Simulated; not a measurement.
# Liquid KCl (104 atoms) by DFT dynamics, part 3 of 4

What local order and mobility does KCl (104 atoms) show in DFT dynamics?

Kohn-Sham DFT, PBE+D3(BJ), PAW (set soft_2), plane waves.

The cell: 52 K and 52 Cl. Only the Γ point is sampled, in a cell whose shortest periodic width is 16 Å.

So far, density (g/cm³): step 5 (distances and neighbours late in the run) 1.47.

## 6. Single point at the last frame

The last frame is solved once more, with the analyses that the dynamics left out.

Contents of input.yaml:

```yaml
crystal:
  lattice:
    - [16.3778, 0.0, 0.0]
    - [0.0, 16.3778, 0.0]
    - [0.0, 0.0, 16.3778]
  atoms:
    - { symbol: K, position: [0.49315, 0.42571, 0.82235] }
    - { symbol: K, position: [0.32969, 0.22093, 0.98974] }
    - { symbol: K, position: [0.5076, 0.3887, 0.26653] }
    - { symbol: K, position: [0.81431, 0.84044, 0.92735] }
    - { symbol: K, position: [0.33652, 0.0912, 0.25224] }
    - { symbol: K, position: [0.017, 0.58566, 0.84433] }
    - { symbol: K, position: [0.80552, 0.58764, 0.70483] }
    - { symbol: K, position: [0.31247, 0.64243, 0.04592] }
    - { symbol: K, position: [0.56382, 0.78963, 0.05379] }
    - { symbol: K, position: [0.07698, 0.97118, 0.07543] }
    - { symbol: K, position: [0.29696, 0.68711, 0.67318] }
    - { symbol: K, position: [0.74372, 0.52724, 0.3898] }
    - { symbol: K, position: [0.92526, 0.4757, 0.54673] }
    - { symbol: K, position: [0.02195, 0.48701, 0.26082] }
    - { symbol: K, position: [0.32666, 0.92641, 0.11886] }
    - { symbol: K, position: [0.83208, 0.03999, 0.19904] }
    - { symbol: K, position: [0.00159, 0.28337, 0.07874] }
    - { symbol: K, position: [0.14984, 0.10272, 0.8876] }
    - { symbol: K, position: [0.13894, 0.77032, 0.3483] }
    - { symbol: K, position: [0.81853, 0.46714, 0.04297] }
    - { symbol: K, position: [0.51548, 0.68434, 0.84879] }
    - { symbol: K, position: [0.58588, 0.72119, 0.53983] }
    - { symbol: K, position: [0.0233, 0.69617, 0.63685] }
    - { symbol: K, position: [0.60234, 0.11368, 0.73369] }
    - { symbol: K, position: [0.16298, 0.95692, 0.66266] }
    - { symbol: K, position: [0.87945, 0.75685, 0.43729] }
    - { symbol: K, position: [0.87184, 0.04956, 0.82832] }
    - { symbol: K, position: [0.62566, 0.86127, 0.29139] }
    - { symbol: K, position: [0.39452, 0.99912, 0.55468] }
    - { symbol: K, position: [0.04347, 0.6882, 0.08305] }
    - { symbol: K, position: [0.77382, 0.34262, 0.68141] }
    - { symbol: K, position: [0.04329, 0.97043, 0.43365] }
    - { symbol: K, position: [0.16887, 0.28645, 0.55502] }
    - { symbol: K, position: [0.77845, 0.34013, 0.2898] }
    - { symbol: K, position: [0.429, 0.97492, 0.86112] }
    - { symbol: K, position: [0.42882, 0.64501, 0.31491] }
    - { symbol: K, position: [0.40919, 0.26547, 0.6157] }
    - { symbol: K, position: [0.69811, 0.01396, 0.47348] }
    - { symbol: K, position: [0.94093, 0.22312, 0.39273] }
    - { symbol: K, position: [0.58142, 0.37356, 0.0507] }
    - { symbol: K, position: [0.68104, 0.17204, 0.96794] }
    - { symbol: K, position: [0.63557, 0.2573, 0.49813] }
    - { symbol: K, position: [0.98258, 0.28927, 0.8073] }
    - { symbol: K, position: [0.93966, 0.09939, 0.59903] }
    - { symbol: K, position: [0.51665, 0.51747, 0.60238] }
    - { symbol: K, position: [0.21468, 0.49593, 0.5422] }
    - { symbol: K, position: [0.26524, 0.46985, 0.8929] }
    - { symbol: K, position: [0.78818, 0.69741, 0.22333] }
    - { symbol: K, position: [0.72806, 0.90748, 0.65329] }
    - { symbol: K, position: [0.16495, 0.17895, 0.32826] }
    - { symbol: K, position: [0.21835, 0.84279, 0.91569] }
    - { symbol: K, position: [0.30703, 0.36295, 0.30363] }
    - { symbol: Cl, position: [0.96418, 0.39072, 0.93753] }
    - { symbol: Cl, position: [0.5212, 0.85563, 0.6499] }
    - { symbol: Cl, position: [0.19057, 0.53815, 0.16561] }
    - { symbol: Cl, position: [0.36995, 0.5688, 0.83716] }
    - { symbol: Cl, position: [0.13751, 0.01933, 0.2498] }
    - { symbol: Cl, position: [0.19012, 0.8219, 0.11513] }
    - { symbol: Cl, position: [0.87965, 0.05671, 0.37297] }
    - { symbol: Cl, position: [0.72188, 0.77324, 0.46996] }
    - { symbol: Cl, position: [0.21515, 0.30057, 0.89803] }
    - { symbol: Cl, position: [0.96285, 0.90278, 0.5959] }
    - { symbol: Cl, position: [0.62411, 0.03685, 0.30901] }
    - { symbol: Cl, position: [0.51969, 0.26251, 0.93601] }
    - { symbol: Cl, position: [0.45263, 0.56361, 0.13573] }
    - { symbol: Cl, position: [0.87299, 0.66503, 0.99551] }
    - { symbol: Cl, position: [0.16966, 0.14941, 0.05653] }
    - { symbol: Cl, position: [0.30703, 0.07553, 0.68819] }
    - { symbol: Cl, position: [0.90151, 0.58381, 0.34386] }
    - { symbol: Cl, position: [0.18612, 0.63532, 0.92908] }
    - { symbol: Cl, position: [0.72549, 0.86415, 0.09977] }
    - { symbol: Cl, position: [0.31534, 0.04447, 0.97133] }
    - { symbol: Cl, position: [0.71061, 0.46886, 0.18139] }
    - { symbol: Cl, position: [0.07211, 0.39584, 0.44818] }
    - { symbol: Cl, position: [0.38913, 0.23087, 0.17566] }
    - { symbol: Cl, position: [0.68155, 0.96751, 0.86372] }
    - { symbol: Cl, position: [0.34639, 0.50534, 0.42588] }
    - { symbol: Cl, position: [0.05142, 0.30121, 0.26562] }
    [... 20 atom lines left out ...]
    - { symbol: Cl, position: [0.34567, 0.42545, 0.64343] }
    - { symbol: Cl, position: [0.76078, 0.10101, 0.64914] }
    - { symbol: Cl, position: [0.031, 0.1161, 0.74313] }
    - { symbol: Cl, position: [0.7713, 0.2752, 0.13882] }
    - { symbol: Cl, position: [0.93736, 0.46183, 0.71358] }
    - { symbol: Cl, position: [0.09776, 0.13438, 0.49572] }
kpoints:
  mp_grid: { grid: [1, 1, 1] }
hamiltonian:
  xc: pbe
  dispersion: d3bj
scf:
  occupations: { method: fermi_dirac, width: 0.099 }
output:
  forces: true
  stress: true
  populations: true
  dos:
    method: { smearing: { sigma: 0.08 } }
    de: 0.1
    projected: { site_lists: { Cl: [Cl], K: [K] } }
  eigenvalues: true
  write_density: true
  write_potential: true
  volumetric_format: npy
  elf: true
```

The run is started by

```bash
> dft run input.yaml --threads 32 --pin off --max-ram 143360MiB --backend cuda --events-out ev --progress --plain --runs-dir out
```

Numbers of over 12 decimals in the logs are rounded to 6 here.

Log:

```text
[...]
GPU FFT provider: cuFFT
GPU libraries: cuBLAS 13.8.1, cuFFT 12.4.0, cuSOLVER 12.3.2
[...]
Crystal: 104 atoms, lattice volume = 4393.056 Å³
Basis set: ecut = 420 eV, 85735 PW (Γ), exchange–correlation on 240×240×240 points (8 copies of the dense FFT grid, shifted against one another)
Bands: 520, of which v1, the nominal top of the filled ones, is band 416 counted from 1 (415 counted from 0)
Symmetry: 1 space group operations
[...]
k-points: 1
[...]
GPU buffer pool allocated for 1728000 grid points (all kernels)
[...]
SCF iter   1: F=—  HF=-136288.638674 eV  |F-HF|=—  |Δ(HF+E_count)|=         —  Δρ=8.44e-4  dr2=1.20e-1  ethr=1.77e-3  ⟨swp⟩=9.0  Hψ=2324  notcnv=0  defer=29
[...]
SCF iter   8: F=-136288.624104 eV  HF=-136288.624104 eV  |F-HF|=3.20e-10  |Δ(HF+E_count)|=   3.64e-8  Δρ=3.44e-7  dr2=9.16e-9  ethr=1.20e-11  ⟨swp⟩=23.0  Hψ=5363  notcnv=0
SCF 1 converged in 8 iterations: F = -136288.624104 eV  dr2 = 9.16e-9
[...]
WARN: The input density's exchange-correlation potential varies sharply where the density is thin. Do not read a vacuum level from v_tot or v_xc, or from such a field of the output density. On a cell that repeats whose density bears no net charge and no dipole along the vacuum's axis use v_es (v_loc + v_h of the components); [...]
SCF converged after 8 iterations
Free energy (F): -136288.624104 eV
[...]
Internal energy: -136288.624091 eV  (E = F + TS)
E sigma→0 (E₀):  -136288.624097 eV
Entropy (-TS):   -0.000013 eV (-0.000 meV/atom)
Fermi energy:    1.828064 eV
[...]
--- Forces (eV/Å), atoms counted from 1 ---
[... 104 lines of forces left out ...]
  max |Σ_I F_I| component: 1.79e-5 eV/Å
--- Stress (GPa, compression-positive) ---
       -0.581933       0.116386      -0.154178
        0.116386      -0.761038       0.080742
       -0.154178       0.080742      -0.282130
  P = ⅓ Tr σ = -0.5417 GPa (-5.417 kbar)
--- Band table (eV) ---
[... left out ...]
--- Löwdin populations: 104 sites ---
  site symbol       q [e]
[... 104 lines, one an atom, left out ...]
  spilling = 0.004019 (of n_electrons = 832.000000)
```

It took 3.2 s on 1 × NVIDIA GB200 with 32 threads of Arm Neoverse V2, shared host; peak memory 1.7 GiB.

That memory is the host's; the program planned up to 8.5 GiB on the GPU.

The program notes that the exchange-correlation potential is rough where the density is thin.

Read from the output:

* free energy: -136288.6241 eV
* free energy per atom: -1310.4675 eV/atom
* SCF cycles: 8
* pressure: -0.5417 GPa
* r.m.s. force component: 0.4084 eV/Å
* longest force: 1.99 eV/Å
* Fermi energy: 1.828 eV
* gap (highest filled to lowest empty level): 2.617 eV
* spilling of the projection: 0.004019

Length of the force by element:

| element | coordination | atoms | mean length of the force (eV/Å) | spread | least | most |
| --- | --- | --- | --- | --- | --- | --- |
| Cl | all | 52 | 0.643 | 0.316 | 0.207 | 1.99 |
| K | all | 52 | 0.608 | 0.343 | 0.137 | 1.75 |

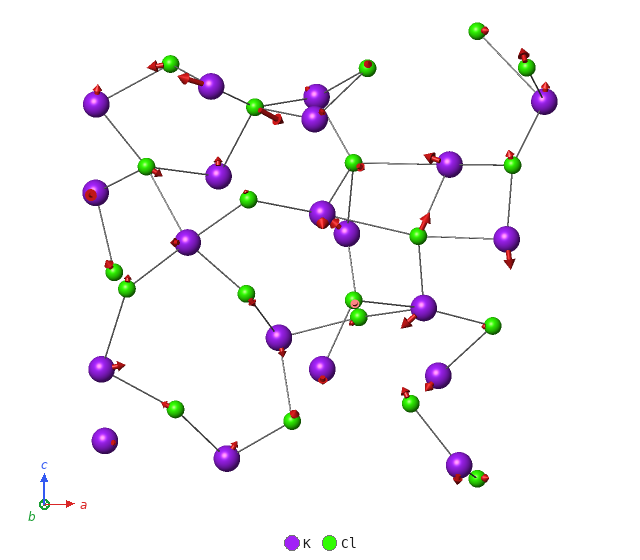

Forces as arrows; the longest in the cell is 1.99 eV/Å. Drawn is a slice 6 Å thick, seen along the normal of the ac plane. Bonds to atoms that aren't drawn are left out.

Löwdin charges by element (they lack the spilled electrons, 0.032 e an atom on average):

| element | coordination | atoms | mean charge (e) | spread | least | most |
| --- | --- | --- | --- | --- | --- | --- |
| Cl | all | 52 | -0.736 | 0.0091 | -0.76 | -0.718 |
| K | all | 52 | 0.800 | 0.0137 | 0.776 | 0.843 |

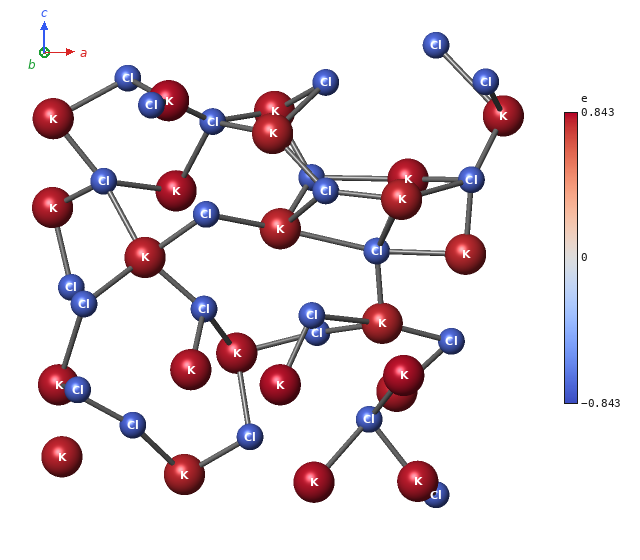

Atoms coloured by Löwdin charge. Drawn is a slice 7 Å thick, seen along the normal of the ac plane. Bonds to atoms that aren't drawn are left out.

States in the cell by windows of 1 eV, zero at the Fermi level; some projections on atomic orbitals stand beside the total:

| from (eV) | to (eV) | total | Cl p | K s |
| --- | --- | --- | --- | --- |
| -10 | -5 | 0.0 | 0.0 | 0.0 |
| -5 | -4 | 0.6 | 0.6 | 0.0 |
| -4 | -3 | 128.9 | 122.8 | 3.8 |
| -3 | -2 | 152.6 | 147.8 | 2.5 |
| -2 | -1 | 29.8 | 29.1 | 0.4 |
| -1 | 1 | 0.0 | 0.0 | 0.0 |
| 1 | 2 | 6.1 | 0.3 | 4.8 |
| 2 | 3 | 25.9 | 1.7 | 18.8 |
| 3 | 4 | 53.7 | 1.9 | 25.1 |

The curve was stored every 0.100 eV, coarse against its broadening of 0.08 eV, so these counts are rough.

Between -26 and -10 eV lie 416 more states.

The stored curve holds about 728 of the 832 electrons; the rest, give or take the few that broadening carries across the Fermi level, lie in deeper levels below its range.

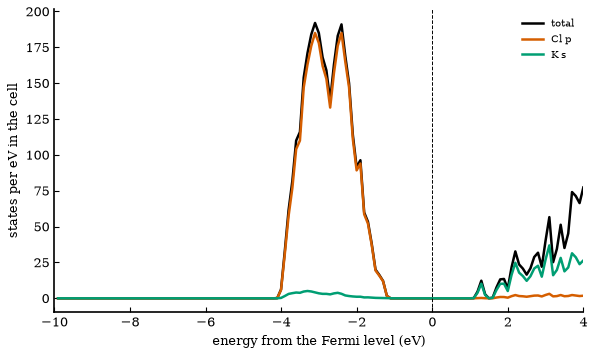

Total and projected density of states, with the broadening of the input.

Not all projections were asked for or kept, so they needn't add up to the total.

The levels nearest the highest filled one (over half full), pooled over k-points and spins:

| level less the highest filled one (eV) | occupation |
| --- | --- |
| -0.343 | 2 |
| -0.332 | 2 |
| -0.321 | 2 |
| -0.228 | 2 |
| -0.124 | 2 |
| 0 | 2 |
| 2.62 | 0 |
| 3.09 | 0 |
| 3.24 | 0 |
| 3.48 | 0 |
| 3.48 | 0 |
| 3.53 | 0 |

Mean Löwdin charges: Cl -0.74, K +0.80 e (they miss 0.40 % of the electrons, so they add up to more than the cell's charge). The largest share in the top eV of filled states is Cl p (98 % of the projected weight), and in the lowest eV of empty states K s (86 % of the projected weight).

The surroundings of Cl56, which bears the longest force, nearest first, numbered as they follow in the input and with coordinates relative to it.

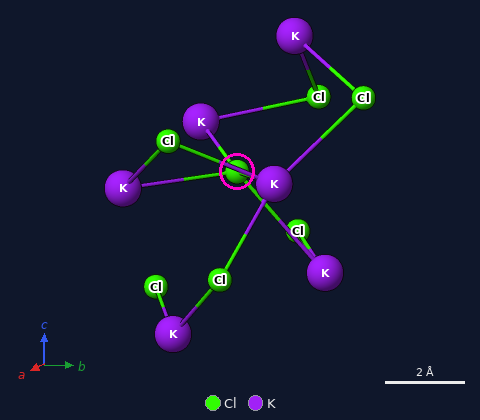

The atoms of the table, within 4.6 Å (arrows a, b, c point along x, y, z); some may hide others; the central atom is ringed.

| atom | x | y | z | distance (Å) | bonds | Löwdin charge (e) | Fx | Fy | Fz (eV/Å) |
| --- | --- | --- | --- | --- | --- | --- | --- | --- | --- |
| Cl56 | 0.00 | 0.00 | 0.00 | 0.00 | 5 | -0.74 | 1.42 | 1.10 | -0.85 |
| K47 | -1.71 | -1.62 | 0.91 | 2.53 | 3 | 0.82 | -1.46 | -0.81 | 0.51 |
| K21 | 2.38 | 1.89 | 0.19 | 3.05 | 4 | 0.80 | -0.18 | 0.03 | 0.16 |
| K1 | 2.02 | -2.34 | -0.24 | 3.10 | 5 | 0.79 | 0.23 | 0.24 | 0.18 |
| K11 | -1.20 | 1.94 | -2.69 | 3.52 | 3 | 0.82 | 0.00 | 0.17 | 0.52 |
| Cl70 | -3.01 | 1.09 | 1.51 | 3.54 | 5 | -0.73 | -0.92 | 0.21 | -0.16 |
| K8 | -0.94 | 1.21 | 3.42 | 3.75 | 6 | 0.78 | 0.27 | 0.01 | 0.46 |
| Cl99 | -0.40 | -2.35 | -3.17 | 3.97 | 5 | -0.74 | -0.06 | 0.07 | 0.18 |
| Cl91 | 0.52 | 3.62 | 2.21 | 4.27 | 6 | -0.73 | 0.05 | 0.44 | -0.15 |
| Cl90 | 3.67 | 0.90 | -2.14 | 4.34 | 4 | -0.73 | 0.39 | 0.33 | -0.26 |
| Cl94 | 4.09 | -0.35 | 1.43 | 4.35 | 4 | -0.75 | -0.01 | -0.41 | 0.21 |
| Cl81 | -3.95 | 0.18 | -2.16 | 4.51 | 4 | -0.73 | 0.55 | -0.11 | -0.33 |
| K45 | 2.40 | -0.84 | -3.85 | 4.61 | 6 | 0.79 | -0.04 | -0.91 | -0.45 |

The column of bonds counts only the pairs Cl-K within 4.06 Å; other neighbours, such as metal atoms beside each other in a compound, aren't counted, and periodic images can show an atom twice.

[end of part 3 of 4]

[Logs are printed without paths, hosts, clocks, repeated set-up lines and the standing remarks that a program may print on its own settings, such as how far it seeks lower states.]

[Hosts, paths, dates, database ids (printed as entryN), source tags and the programs' standing remarks are cut or masked in the printed files.]
